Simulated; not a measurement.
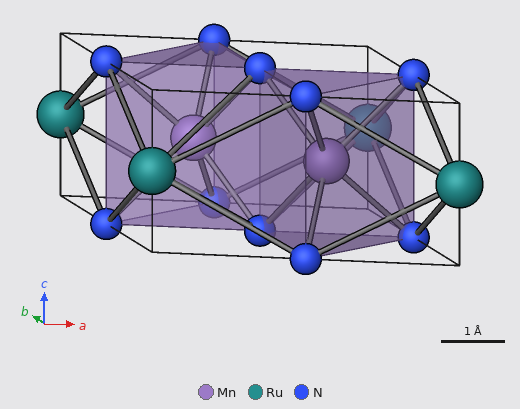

*The input geometry (polyhedral view of the cell of the calculation, seen slightly off an axis; polyhedra are completed across the faces of the cell). An atom can appear more than once, as a periodic image.*

## Run report: Mn$_{2}$RuN$_{3}$, band-structure calculation

- system: Mn$_{2}$RuN$_{3}$ (P6/mmm, 6 atoms in the cell)
- method: DFT PBE, scalar-relativistic, plane waves, PAW, spin-polarised

The structure was made by a generator, so it may or may not be a known phase. Figures and captions count atoms from 1; the log counts them from 0 in places.

The input
```yaml
crystal:
  lattice:
    - [5.075491246, 0.0, 0.0]
    - [-2.537745623, 4.3955043557, 0.0]
    - [0.0, 0.0, 2.6605720852]
  atoms:
    - { symbol: Mn, position: [0.3333333333, 0.6666666667, 0.5], spin: 2.47 }
    - { symbol: Mn, position: [0.6666666667, 0.3333333333, 0.5], spin: 2.47 }
    - { symbol: Ru, position: [0.0, 0.0, 0.5], spin: -1.91 }
    - { symbol: "N", position: [0.5, 0.0, 0.0], spin: -0.21 }
    - { symbol: "N", position: [0.0, 0.5, 0.0], spin: -0.21 }
    - { symbol: "N", position: [0.5, 0.5, 0.0], spin: -0.21 }
basis:
  ecutwfc: 420
kpoints:
  mp_grid: { grid: [12, 12, 14] }
  band_path:
    path:
      - [[0.0, 0.0, 0.0], [0.5, 0.0, 0.0], [0.33333333, 0.33333333, 0.0], [0.0, 0.0, 0.0], [0.0, 0.0, 0.5], [0.5, 0.0, 0.5], [0.33333333, 0.33333333, 0.5], [0.0, 0.0, 0.5]]
      - [[0.5, 0.0, 0.5], [0.5, 0.0, 0.0]]
      - [[0.33333333, 0.33333333, 0.5], [0.33333333, 0.33333333, 0.0]]
    npoints: 14
hamiltonian:
  xc: pbe
scf:
  occupations: { method: gaussian, width: 0.1 }
  n_extra_bands: 15
output:
  forces: true
  stress: true
  eigenvalues: true
  populations: true
  dos: { projected: true, de: 0.02, nscf_kmesh: { grid: [15, 15, 17] } }
  bader: true
  write_density: true
  write_potential: true
  elf: true
  volumetric_format: npy
magnetization:
  spin_polarized: true
checkpoint:
  read: start.run
  write: ck
  compress: false
  write_wavefunctions: false
  write_every: 100000
```

Run on 1 thread of Arm Neoverse V1, 24 GiB of memory available, shared host.

Command:
```bash
dft run input.yaml --threads 1 --pin off --max-ram 2560MiB --backend cpu --events-out ev --progress --plain --runs-dir out
```

Output
```
Warning: checkpoint.read: spin seed differs: saved 6550aa6be76b…, current 6aac09dc64b3…; the loaded state replaces the seed-built initial guess (but the starting_ns of a DFT+U solve that opens without the state's occupation matrices), so the run may converge into the producing seed's basin, or, where the symmetry group that follows from this deck's starting moments and starting_ns does not hold the saved magnetisation, lose that magnetisation at its first build. Where atoms have moved since the state was saved, this difference can also decide whether moments are moved with them. A self-consistent run of this deck without the state starts from its starting moments and, under a DFT+U term, its starting_ns
scf.n_extra_bands = 15 over 31 filled bands (N_el = 61.0): the run solves 46 bands
Engine: dft, aarch64-unknown-linux-gnu
Pseudopotentials: kind: paw
Pseudopotential: Mn, paw, valence charge 15, recommended cutoff 420 eV (normal), Mn.paw
Pseudopotential: Ru, paw, valence charge 16, recommended cutoff 420 eV (normal), Ru.paw
Pseudopotential: N, paw, valence charge 5, recommended cutoff 420 eV (normal), N.paw
Functional definition: PBE
  parameter kappa = 0.804
  parameter beta = 0.06672455060314922
  exchange = pbe_x(kappa = kappa, mu = beta*pi^2/3)
  correlation = pbe_c(beta = beta)
Crystal: 6 atoms, lattice volume = 59.356 Å³
Basis set: ecut = 420 eV, 1191 PW (Γ), exchange–correlation on 72×72×36 points (8 copies of the dense FFT grid, shifted against one another)
Bands: 46, of which v1, the nominal top of the filled ones, is band 31 counted from 1 (30 counted from 0)
Symmetry: 24 space group operations
Space group: P6/mmm (ITA 191), of the structure as read, at distance tolerance 3.9e-5 Å
Magnetic group: BNS 191.233 (UNI 1463), of the structure as read, at distance tolerance 3.9e-5 Å
k-points: 152 of 2016
Non-local potential: Mn, projectors of the file, l = 0: 3, l = 1: 2, l = 2: 3, l = 3: 1
Non-local potential: Ru, projectors of the file, l = 0: 3, l = 1: 2, l = 2: 2, l = 3: 1
Non-local potential: N, projectors of the file, l = 0: 2, l = 1: 2, l = 2: 1
PAW form: soft (Blöchl's): semilocal exchange-correlation on the pseudo side does not see the compensation charge
PAW one-centre angular grid: Mn, 590 points (default); XC on 64 Gauss nodes
PAW one-centre angular grid: Ru, 590 points (default); XC on 64 Gauss nodes
PAW one-centre angular grid: N, 110 points (default); XC on 64 Gauss nodes
Initial density: read from a saved state, or passed on in memory by an earlier SCF of this step, an earlier step, the calling program or the single point that the run made first
Stability of the state it starts from, as read at its close in the collinear treatment: not read negative (Ritz values of 1 − χ₀K, real part plus size of imaginary part, from 1.1 to 1.7, by its mixing steps under the symmetry group of the SCF that read it); its run was given moments
Starting moments: Σ|m| = 7.48 μB on 6 of 6 sites; this step starts from the density that it was given
Initial wavefunctions: pseudopotential atomic-orbital guess
Functional: x = pbe(κ = 0.804, μ = 0.2195149727645171), c = pbe(β = 0.06672455060314922)
iter 1 solved again at ethr=2.29e-8 eV; its pass at ethr=3.10e-3 eV (dr2=1.40e-5 eV) is discarded
SCF iter   1: F=—  HF=-14824.024591 eV  |F-HF|=—  |Δ(HF+E_count)|=         —  Δρ=3.04e-7 (↑2.60e-7 ↓3.04e-7)  dr2=1.20e-10  dr2_m=4.38e-12  M=2.546 μB ∫|m|=7.613 μB  β_m=0.30  ethr=2.29e-8  ⟨swp⟩=3.4  Hψ=89493  notcnv=0
eigensolver tolerance schedule: the retry pair's looser diagonalisation over-reported the residual by 116821.64 of it (diagonalisation noise at 6.30 of the residual, at the tolerance the schedule requests for it); recorded, not acted on — ethr = c·dr2/N_el stays at c = 1.0e-1
preconditioner: auto → Kerker (q_TF=auto, 2.741 Å⁻¹)  [metal: Δε(μ)=0.002 eV  Ē_g=11.020 eV  σ=0.100 eV  W_gap=0.01  n_scr=14 (ndim 8)  ℏωp=29.3 eV  f_vac=0.000  D(μ)=4.50/eV (n_scr^D=44)]
spin=Collinear: Kerker preconditioning applied to the charge; magnetization (m = ρ↑ − ρ↓) channel mixes plain (no charge-response kernel on spin).
SCF iter   2: F=-14824.024591 eV  HF=-14824.024591 eV  |F-HF|=8.19e-11  |Δ(HF+E_count)|=   4.86e-9  Δρ=2.49e-7 (↑2.49e-7 ↓1.92e-7)  dr2=9.33e-11  dr2_m=1.61e-12  M=2.546 μB ∫|m|=7.613 μB  ethr=1.00e-12  ⟨swp⟩=10.4  Hψ=80646  notcnv=0
SCF 1 converged in 2 iterations: F = -14824.024591 eV  dr2 = 9.33e-11
  greatest PAW one-centre occupation: 1.001 electrons in one spin orbital (limit 2), on the Ru atom at site 2 (counted from 0), in its partial waves of l = 0
NSCF: frozen V_eff on 129 k-points
NSCF: frozen V_eff on 243 k-points
SCF converged after 2 iterations
Magnetization: 2.5463 μB (31.7732 up, 29.2268 down)
Absolute magnetization: 7.6136 μB (∫|ρ↑−ρ↓|, with the PAW one-centre terms)
Spin contamination: 2.1719 ħ² per cell (⟨S²⟩ above its minimum at these occupations)
Per-site moments (μB) at R_I (Å): [(2.2471530333572494, 0.8163309936475346), (2.24715303335725, 0.8163309936475347), (-1.734666360073782, 1.097485985145), (-0.18997628079176182, 0.8163309936475346), (-0.18997628079176207, 0.8163309936475347), (-0.18997628079176204, 0.8163309936475348)]
Free energy (F): -14824.024591 eV
Harris-Foulkes:  -14824.024591 eV  (|F-HF|=8.19e-11)
Internal energy: -14824.002114 eV  (E = F + TS)
E sigma→0 (E₀):  -14824.013353 eV
Entropy (-TS):   -0.022477 eV (-3.746 meV/atom)
Fermi energy:    16.298041 eV
--- Per-component energies (eV) ---
  E_band       = -513.698072
  E_kinetic    = 1508.103623
  E_local      = -5732.961595  (includes V_loc(G=0)·N_el)
  E_nonlocal   = 966.063237
  E_hartree    = 2184.190789
  E_xc         = -595.626448
  E_vxc        = -756.096469  (∫ρ·V_xc dr)
  E_paw        = -6437.846014  (= ΣΔE_a)
  E_vpaw       = -867.188958  (= ΣTr[D̂ρ^β])
  E_aug_tail   = 0.000085  (compensation charges beyond the density's cutoff)
  E_ewald      = -6715.925791
  E_smearing   = -0.022477  (= −TS)
  E_closure    = -0.000000  (closes the sum)
  Σ components = -14824.024591   (vs F -14824.024591, Δ=0.00e0)
--- Forces (eV/Å), atoms counted from 1 ---
  atom   1  Mn     0.00000000     0.00000000     0.00000000
  atom   2  Mn    -0.00000000    -0.00000000     0.00000000
  atom   3  Ru     0.00000000     0.00000000     0.00000000
  atom   4  N     -0.00000000     0.00000000     0.00000000
  atom   5  N     -0.00000000     0.00000000     0.00000000
  atom   6  N      0.00000000     0.00000000     0.00000000
  max |Σ_I F_I| component: 8.67e-19 eV/Å
--- Stress (GPa, compression-positive) ---
        0.006167      -0.000000       0.000000
       -0.000000       0.006167       0.000000
        0.000000       0.000000       0.008187
  P = ⅓ Tr σ = 0.0068 GPa (0.068 kbar)
--- Band table (eV; the first three rows and the last of 304) ---
  k-point 0 ↑: bands = ["-65.3047", "-65.2949", "-55.4306", "-34.0407", "-34.0407", "-33.9942", "-33.9818", "-33.9818", "-33.9792", "-25.4112", "-25.4112", "-25.0993", "-0.9458", "1.8282", "1.8282", "7.3139", "10.0566", "10.0566", "11.5388", "11.5461", "11.5461", "12.8854", "13.3899", "13.3899", "13.6460", "13.6460", "14.2053", "14.2053", "14.6434", "14.8269", "15.7974", "16.0533", "16.0533", "17.4821", "17.4821", "17.7169", "17.8697", "17.8697", "19.3677", "19.3677", "26.1602", "26.1602", "27.1491", "28.3528", "28.3528", "31.3533"]
  k-point 1 ↑: bands = ["-65.3036", "-65.2937", "-55.4273", "-34.0393", "-34.0393", "-34.0053", "-33.9901", "-33.9805", "-33.9805", "-25.4081", "-25.4081", "-25.1304", "-0.8661", "1.8479", "1.8479", "7.4267", "10.0603", "10.0603", "11.4323", "11.4323", "11.4823", "12.9634", "12.9634", "13.0779", "13.7158", "13.7158", "14.5037", "14.6979", "14.6979", "14.8376", "15.8331", "16.0795", "16.0795", "17.1770", "17.1770", "17.8137", "18.0592", "18.0592", "19.2123", "19.2123", "26.1067", "26.1067", "27.3562", "28.5747", "28.5747", "30.7912"]
  k-point 2 ↑: bands = ["-65.3004", "-65.2906", "-55.4182", "-34.0364", "-34.0354", "-34.0354", "-34.0205", "-33.9769", "-33.9769", "-25.3992", "-25.3992", "-25.2172", "-0.6344", "1.9038", "1.9038", "7.7537", "10.0425", "10.0425", "11.1425", "11.1425", "11.2195", "12.4520", "12.4520", "13.6081", "13.8872", "13.8872", "14.3159", "14.8636", "15.3174", "15.3174", "15.9335", "16.1401", "16.1401", "16.8007", "16.8007", "18.0608", "18.2398", "18.2398", "18.8228", "18.8228", "25.8848", "25.8848", "27.8456", "29.1355", "29.1355", "29.5142"]
  k-point 151 ↓: bands = ["-62.4565", "-62.4565", "-56.6713", "-31.5445", "-31.5445", "-31.2366", "-31.1991", "-31.1991", "-31.1604", "-27.0291", "-26.7570", "-26.7570", "1.4092", "1.4092", "1.9796", "9.4003", "9.4003", "10.3184", "10.4474", "10.4474", "11.2261", "12.4147", "12.8222", "12.8222", "14.0841", "14.4434", "14.4434", "15.4286", "15.4286", "16.7377", "16.7377", "16.9370", "18.0332", "18.0332", "18.3566", "18.4824", "19.4263", "19.4263", "21.2071", "23.2707", "23.9642", "26.1695", "26.1695", "28.2472", "28.2472", "31.6602"]
--- Löwdin populations: 6 sites ---
  site symbol       q [e]    m [muB]
     0     Mn     14.0162     2.5044
     1     Mn     14.0162     2.5044
     2     Ru     15.6091    -1.9101
     3      N      5.7014    -0.1938
     4      N      5.7014    -0.1938
     5      N      5.7014    -0.1938
  spilling = 0.004171 (of n_electrons = 61.000000)
--- Bader charges: 6 sites ---
  site symbol  charge [e]  shift [e]    m [muB]
     0     Mn      1.4326     0.0061     2.4959
     1     Mn      1.4326     0.0061     2.4959
     2     Ru      0.4421     0.0000    -1.8949
     3      N     -1.1024     0.0041    -0.1835
     4      N     -1.1024     0.0041    -0.1835
     5      N     -1.1024     0.0041    -0.1835
  estimated error of the sums over rays = 3.8e-4 e
```

File bader_charges.tsv
```
# site	symbol	x_ang	y_ang	z_ang	partial_charge_e	electrons	volume_ang3	relative_density_drop	shared_charge_e	partial_wave_shift_e	spin_moment_mub
# quadrature_error_electrons = 3.8e-4
0	Mn	0.0000	2.9303	1.3303	1.43262	23.56738	7.45	-	1.43262	0.00613	2.49588
1	Mn	2.5377	1.4652	1.3303	1.43261	23.56739	7.45	-	1.43261	0.00613	2.49588
2	Ru	0.0000	0.0000	1.3303	0.44206	43.55794	16.19	-	0.44206	0.00000	-1.89488
3	N	2.5377	0.0000	0.0000	-1.10244	8.10244	9.42	-	-1.10244	0.00409	-0.18352
4	N	-1.2689	2.1978	0.0000	-1.10244	8.10244	9.42	-	-1.10244	0.00409	-0.18352
5	N	1.2689	2.1978	0.0000	-1.10241	8.10241	9.42	-	-1.10241	0.00409	-0.18352
```

File populations.tsv
```
# site	symbol	l	j	q_up	q_dn
# orbitals = lowdin
# n_electrons = 61.000000
# spilling = 0.004171
0	Mn	0_3S	-	0.998893	0.998998
0	Mn	0_4S	-	0.231421	0.201822
0	Mn	1_3P	-	2.996155	2.996221
0	Mn	2_3D	-	4.033828	1.558827
1	Mn	0_3S	-	0.998893	0.998998
1	Mn	0_4S	-	0.231421	0.201822
1	Mn	1_3P	-	2.996155	2.996221
1	Mn	2_3D	-	4.033828	1.558827
2	Ru	0_4S	-	0.988256	0.988197
2	Ru	0_5S	-	0.238704	0.267913
2	Ru	1_4P	-	2.996126	2.996218
2	Ru	2_4D	-	2.626404	4.507272
3	N	0_2S	-	0.867936	0.826221
3	N	1_2P	-	1.885862	2.121364
4	N	0_2S	-	0.867936	0.826221
4	N	1_2P	-	1.885862	2.121364
5	N	0_2S	-	0.867936	0.826221
5	N	1_2P	-	1.885862	2.121364
```

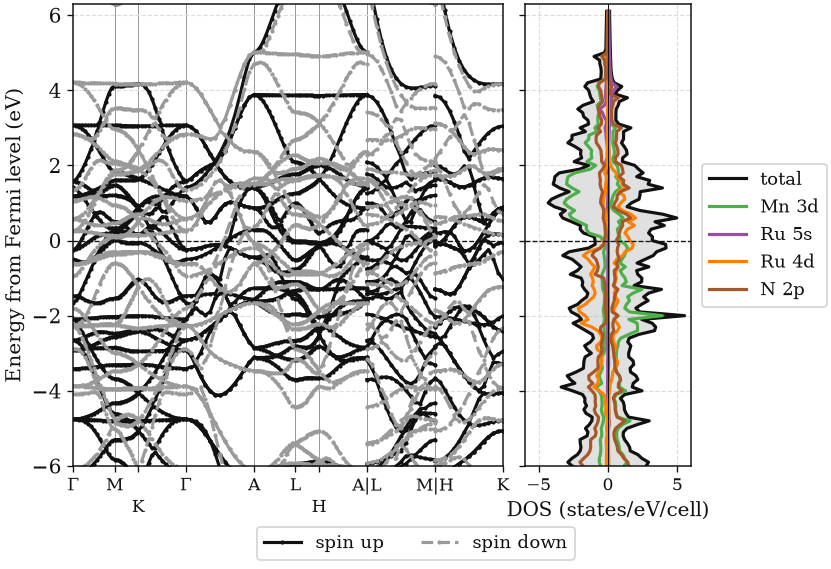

*Band structure along Γ–M–K–Γ–A–L–H–A|L–M|H–K and density of states (projected on Löwdin-orthogonalised atomic shells), with energies from the Fermi level.*

Bands cross the Fermi level: a metal at this level of theory.

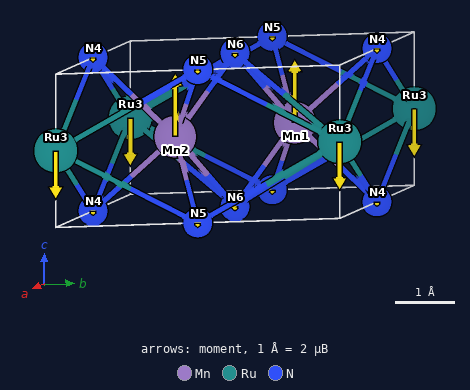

*Magnetic moments of the sites as yellow arrows (ball-and-stick view of the cell of the calculation, seen slightly off an axis; atoms are numbered from 1 in the order of the input); small moments hardly show. The run is collinear, so the axis drawn is arbitrary.*

Site moments: Mn1, Mn2 (2.25 μB); Ru3 (−1.73 μB); all 3 N atoms (−0.19 μB). They are counted near the atoms and needn't add up to the moment of the cell.

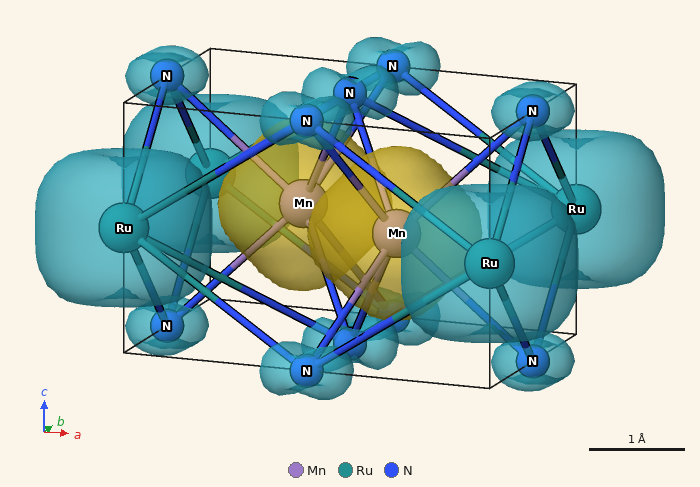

*Isosurfaces of the spin density (up minus down) at +0.15 (yellow) and −0.15 e/Å³ (cyan), seen slightly off an axis. Sticks mark near contacts. The outline is the cell set on symmetry axes of the magnetic structure.*

The spin density sits on Mn: +2.2 μB (×2); Ru: −1.7 μB in one cell of 6 atoms: ferrimagnetic. The cell of the calculation (6 atoms) carries 2.5 μB net. The fields are those of the smooth PAW valence density.

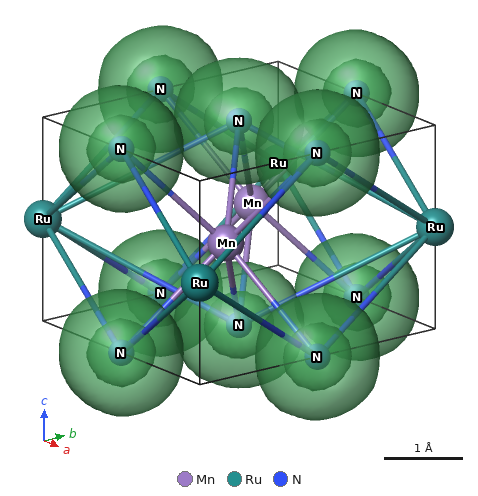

*Isosurface of the ELF at 0.7 (green), seen slightly off an axis. Core shells and regions of very low density are left out. Sticks mark near contacts. The outline is the cell set on symmetry axes of the magnetic structure.*

Values along the shortest contacts: Mn–N (1.98 Å): the ELF is about 0.30 at the midpoint (a polar contact without a shared pair, in a metal). Ru–Ru (2.66 Å): the ELF is about 0.30 at the midpoint; no shared electron pair.

Results in brief

| quantity | value |
| --- | --- |
| outcome | converged |
| space group (tolerance 0.01 Å) | P6/mmm (191) |
| electrons treated | 61 |
| free energy | −14824.0246 eV |
| Fermi energy | 16.298 eV |
| gap on the k-point mesh | none (metallic) |
| net moment of the cell | 2.55 μB |
| integrated absolute moment | 7.61 μB |
| pressure | 0.01 GPa |
| largest force (length of the vector) | under 0.001 eV/Å |
| wall time | 2.6 min |
| peak memory | 0.78 GiB |

Notes

Warnings of the run: the state was not tested for a lower one.
